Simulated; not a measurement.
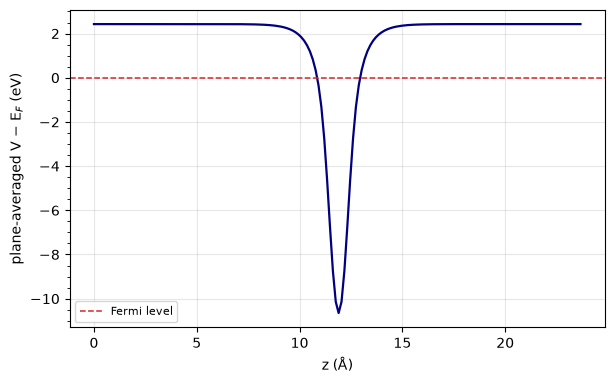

The picture shows: Rb2Al. Plane average of the electrostatic potential (local pseudopotential plus Hartree) felt by an electron across the slab.

A structure generated by program, which may or may not match a known phase; computed without spin polarisation.

Method: DFT PBE, scalar-relativistic, plane waves, PAW.

In a PAW calculation such maps are meaningful between the atoms, not at the nuclei.

```xyz
3
Lattice="6.9968 0.0000 0.0000 -3.4984 6.0594 0.0000 0.0000 0.0000 23.8000" Properties=species:S:1:pos:R:3 pbc="T T T"
Rb    3.4984    2.0198    7.0001
Rb    0.0000    4.0396    7.0001
Al    0.0000    0.0000    7.0001
```

How far below the vacuum level is the Fermi level?

Answer. The potential is flat in the vacuum, 2.4 eV above the Fermi level; this is the work function, the same on both faces.

How thick is the slab, and how wide the vacuum?

Answer. The outermost nuclei are 0.0 Å apart, in 1 atomic plane; the rest of the cell's height, 23.8 Å, is vacuum.

The PBE single point behind this (3 atoms in its input) took 89 s on one thread of Arm Neoverse V1, with a peak memory of 0.92 GiB. Command: `dft run input.yaml --threads 1 --pin off --max-ram 2048MiB --backend cpu --events-out ev --progress --plain --runs-dir out`. The host was shared, so the time is rough. The program was a development build.
